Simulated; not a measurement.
```xyz
13
charge 0, multiplicity 1
Si   -1.1163    0.6778    0.3764
N     0.2087   -0.5715    0.0471
C     0.6059   -0.8762   -1.3279
H    -2.4051    0.0210    0.0287
H    -0.8024    1.7388   -0.6164
O    -0.9747    0.9624    1.9658
H     0.9432    0.0344    0.5955
H     1.2806    1.1152    1.3859
H     0.0543   -1.4143    0.6066
H     1.4143   -1.6196   -1.3412
H    -0.2445   -1.2574   -1.9127
H     0.9745    0.0455   -1.7991
H     0.0614    1.1437    1.9912
```

Geometry: start.

Work out the structure from the coordinates.

The species is CH9NOSi. Judged by distances it falls into 2 fragments: CH8NOSi, H. Coordination, clear cases only: 1 Si tetrahedral; 1 C tetrahedral; 1 O bent.

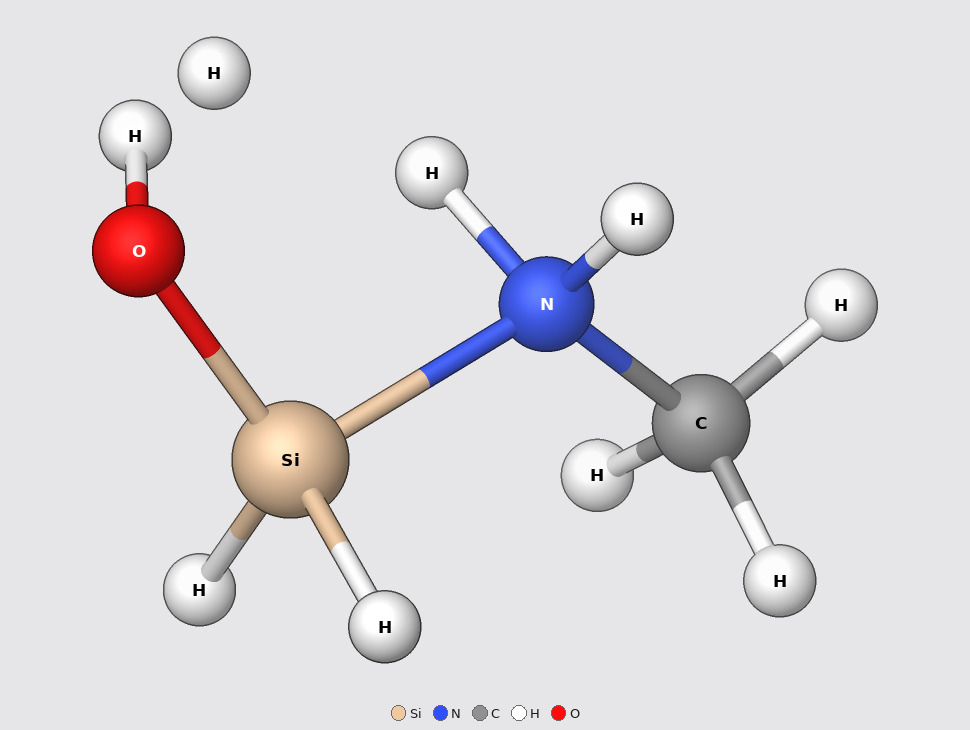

(Drawn from a calculation with the program.)

Run time: the PBE0-D4/def2-SVP run behind this (13 atoms in its input) took 75 s (wall time) on 4 threads of Arm Neoverse V1. The host was shared, and the program was a development build.
